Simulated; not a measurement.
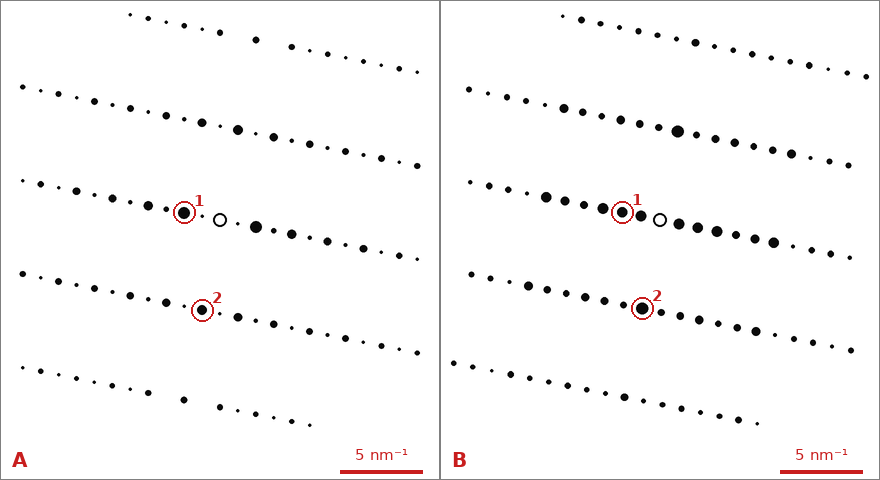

Kinematic electron diffraction patterns (120 kV, B = 0.5 Å², same scale) along [1-10] of the run's own cell, for the start and the end of one relaxation of BeBi2O2 with DFT, PAW plane waves, r2scan. k mesh 6×6×6. The start is a generated model structure, and the relaxation ends in the nearest stationary point of its symmetry, not necessarily the ground state. Spot 1 is 0 0 -2 and spot 2 is 1 1 0 in both.

Start structure:

```yaml
crystal:
  lattice:
    - [3.60609, 0.00000, 0.00000]
    - [-1.80304, 3.12296, 0.00000]
    - [-1.80304, 1.04099, 8.42138]
  atoms:
    - { symbol: Bi, position: [0.10902, 0.89098, 0.32706] }
    - { symbol: Bi, position: [0.89098, 0.10902, 0.67294] }
    - { symbol: O, position: [0.71648, 0.28352, 0.14944] }
    - { symbol: O, position: [0.28352, 0.71648, 0.85056] }
    - { symbol: Be, position: [0.50000, 0.50000, 0.50000] }
```

**Which pattern belongs to the start structure, and which to the relaxed one?**

B is the start: its cell gives d(1) = 4.211 Å, d(2) = 1.803 Å and an angle of 90.0°. A is the relaxed structure, with d(1) = 4.456 Å (+5.8 %), d(2) = 1.776 Å (-1.5 %) and 90.0°.

**Name reflections whose intensity changes strongly on relaxation.**

2 2 -1 fades out of sight; 0 0 1 goes from 70 to 0.06 % of the strongest spot; 0 0 5 goes from 29 to 0.62 % of the strongest spot; 0 0 3 goes from 73 to 3.9 % of the strongest spot.

**What did the relaxation do to the structure and the energy?**

The volume changed by +2.6 % to 19.47 Å³ an atom; with the mean shift removed, the atoms moved by up to 0.68 Å relative to the cell; the space group stayed R-3m (No. 166); the free energy fell by 470 meV an atom. Relaxed cell: a = 3.551 Å, b = 3.551 Å, c = 9.145 Å, α = 78.80°, β = 101.20°, γ = 120.00°.

The run behind this (5 atoms in its input) took 2.1 min (wall time) on 2 threads of Arm Neoverse V1, with a peak memory of 0.67 GiB. Command: `dft run input.yaml --threads 2 --pin off --max-ram 2560MiB --backend cpu --events-out ev --progress --plain --runs-dir out`. The host was shared, and the program was a development build.
